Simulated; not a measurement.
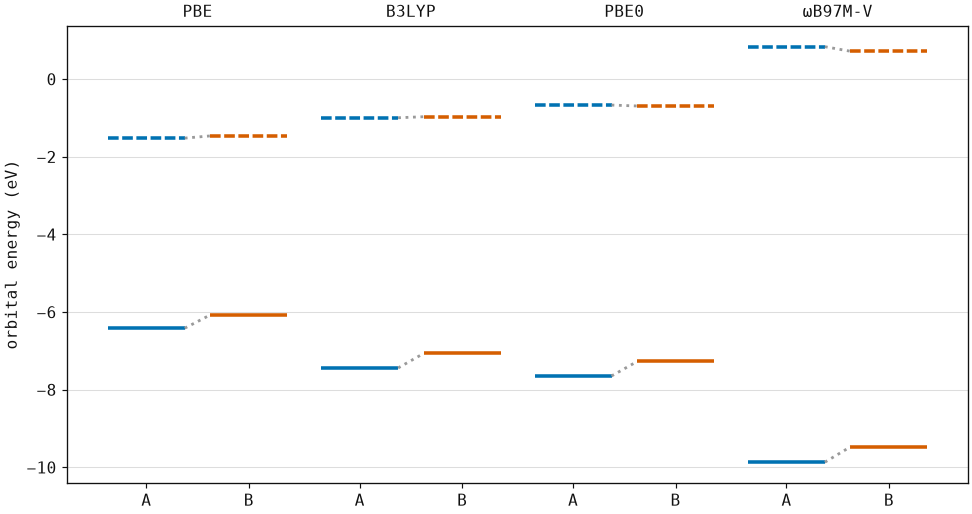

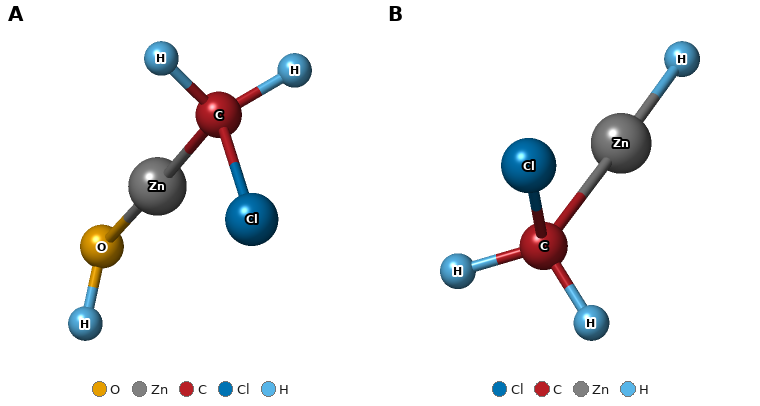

One change: A, CH₃ClOZn (SMILES [OH][Zn][CH2]Cl), becomes B, CH₃ClZn (SMILES Cl[CH2][ZnH]). OH on Zn is replaced by H. HOMO (solid) and LUMO (dashed) computed in def2-TZVPP at PBE0-D4/def2-TZVP geometries, both minima by their frequencies, gas phase. Empty levels above zero depend strongly on the basis.

**What does the change do to HOMO and LUMO?**

PBE: the HOMO rises by 0.34 eV, the LUMO rises by 0.06 eV, and the separation goes from 4.90 to 4.61 eV. B3LYP: the HOMO rises by 0.37 eV, the LUMO rises by 0.03 eV, and the separation goes from 6.44 to 6.10 eV. PBE0: the HOMO rises by 0.37 eV, the LUMO falls by 0.02 eV, and the separation goes from 6.98 to 6.58 eV. ωB97M-V: the HOMO rises by 0.40 eV, the LUMO falls by 0.12 eV, and the separation goes from 10.70 to 10.19 eV.

**Do the functionals agree on the effect?**

Not on every direction; the HOMO shift lies between 0.34 and 0.40 eV and the LUMO shift between −0.12 and 0.06 eV, while the separations themselves differ by up to 5.8 eV between functionals.

Note: one conformer of each flexible molecule.
